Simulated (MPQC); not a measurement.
# C2H6S (SMILES CCS): HF/def2-SVPD

Aim: the energy change on altering one bond length of C2H6S at HF/def2-SVPD, from 2 runs. 

Program for the calculation: MPQC 2.3.1.

1 further run of the same task is left out (it didn't finish).

**1. The system as given**

C2H6S has 9 atoms, charge 0, and is taken as a singlet. As SMILES, `CCS`. Geometry: relaxed at PBE0-D4/def2-TZVP. This is one conformer, not always the lowest.

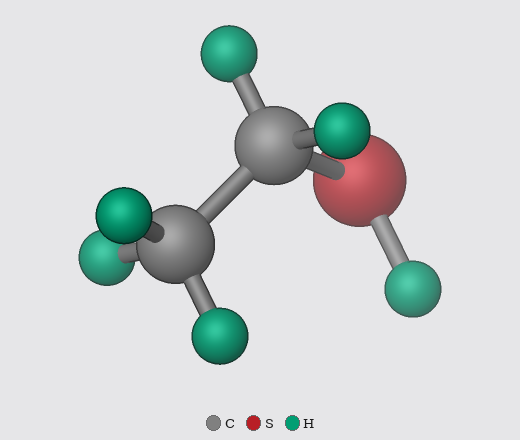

The structure, seen from a chosen angle (carbon grey, sulfur red, hydrogen teal).

**2. The energy at HF/def2-SVPD**

input.in

```
molecule<Molecule>: (
  symmetry = c1
  unit = angstrom
  { atoms geometry } = {
    C  [ -0.681060 0.352580 -0.582130 ]
    C  [ 0.639520 -0.221900 -0.114960 ]
    S  [ 0.539160 -1.132170 1.449440 ]
    H  [ -1.434960 -0.430450 -0.679020 ]
    H  [ -0.564240 0.844440 -1.552390 ]
    H  [ -1.058220 1.094540 0.125580 ]
    H  [ 1.015160 -0.960450 -0.827390 ]
    H  [ 1.403980 0.552440 -0.028340 ]
    H  [ 0.140660 -0.099050 2.209210 ]
  }
)
basis<GaussianBasisSet>: (
  name = "def2-SVPD"
  molecule = $:molecule
  basisdir = "."
  puream = yes
)
mpqc: (
  checkpoint = no
  savestate = no
  restart = no
  do_energy = yes
  do_gradient = no
  optimize = no
  mole<CLHF>: (
    molecule = $:molecule
    basis = $:basis
    total_charge = 0
    memory = 1000000000
    print_evals = yes
    print_npa = yes
    maxiter = 120
    value_accuracy = 1e-08
    guess_wavefunction<ExtendedHuckelWfn>: (
      molecule = $:molecule
      total_charge = 0
      multiplicity = 1
      basis<GaussianBasisSet>: (
        name = "STO-3G"
        molecule = $:molecule
      )
    )
  )
)
```

The basis set def2-SVPD is read from a file made from the Basis Set Exchange's data (not shown).

On the command line:

```sh
$ mpqc input.in > input.out
```

Standard output:

```text
MPQC: Massively Parallel Quantum Chemistry
[...]
  CLSCF::init: total charge = 0
[...]
  nbasis = 115
[...]
  iter     1 energy = -474.0916128419 delta = 8.28730e-02
[...]
  LUMO is    18   A =   0.090876
  total scf energy = -476.5851898849
Value of the MolecularEnergy: -476.5851898849
[...]
      symmetry = c1
[...]
```

Wall time 88 s (1 thread of Arm Neoverse N1, shared host); peak memory 0.51 GiB.

**3. The distorted shape at the same level**

run.in

```
molecule<Molecule>: (
  symmetry = c1
  unit = angstrom
  { atoms geometry } = {
    C  [ -1.737518     0.812162    -0.955864 ]
    C  [ 0.639520    -0.221900    -0.114960 ]
    S  [ 0.539160    -1.132170     1.449440 ]
    H  [ -2.491418     0.029132    -1.052754 ]
    H  [ -1.620698     1.304022    -1.926124 ]
    H  [ -2.114678     1.554122    -0.248154 ]
    H  [ 1.015160    -0.960450    -0.827390 ]
    H  [ 1.403980     0.552440    -0.028340 ]
    H  [ 0.140660    -0.099050     2.209210 ]
  }
)
basis<GaussianBasisSet>: (
  name = "def2-SVPD"
  molecule = $:molecule
  basisdir = "."
  puream = yes
)
mpqc: (
  checkpoint = no
  savestate = no
  restart = no
  do_energy = yes
  do_gradient = no
  optimize = no
  mole<CLHF>: (
    molecule = $:molecule
    basis = $:basis
    total_charge = 0
    memory = 1000000000
    print_evals = yes
    print_npa = yes
    maxiter = 120
    value_accuracy = 1e-08
    guess_wavefunction<CLHF>: (
      molecule = $:molecule
      total_charge = 0
      memory = 1000000000
      value_accuracy = 1e-3
      basis<GaussianBasisSet>: (
        name = "STO-3G"
        molecule = $:molecule
      )
    )
  )
)
```

The basis set def2-SVPD is read from a file made from the Basis Set Exchange's data (not shown).

On the command line:

```sh
$ mpqc -o run.out run.in
```

Standard output:

```text
MPQC: Massively Parallel Quantum Chemistry
[...]
      CLSCF::init: total charge = 0
[...]
      nbasis = 25
[...]
      iter     1 energy = -470.5134511226 delta = 4.09588e-01
[...]
  LUMO is    18   A =   0.031452
  total scf energy = -476.4032778375
Value of the MolecularEnergy: -476.4032778375
[...]
      symmetry = c1
[...]
```

Wall time 81 s (1 thread of Arm Neoverse N1, shared host); peak memory 0.51 GiB.

**4. What came out**

Level: HF/def2-SVPD.

| quantity | value |
| --- | --- |
| first shape: total energy | -476.58519 Eh |
| first shape: HOMO energy | -9.68 eV |
| first shape: LUMO energy | 2.47 eV |
| first shape: HOMO–LUMO gap | 12.15 eV |
| distorted shape: total energy | -476.40328 Eh |
| distorted shape: HOMO energy | -8.12 eV |
| distorted shape: LUMO energy | 0.86 eV |
| distorted shape: HOMO–LUMO gap | 8.98 eV |
| energy change with the C1–C2 bond stretched from 1.514 to 2.725 Å | 4.950 eV |

One bond (distorted shape) is far stretched, which a spin-restricted single reference describes badly; a broken-symmetry solution may lie lower. With the C1–C2 bond stretched from 1.514 to 2.725 Å the energy rises by 4.95 eV (478 kJ/mol). The first shape isn't relaxed at this level, so the change isn't measured from a minimum. A restricted reference can't describe the breaking bond well at this length.
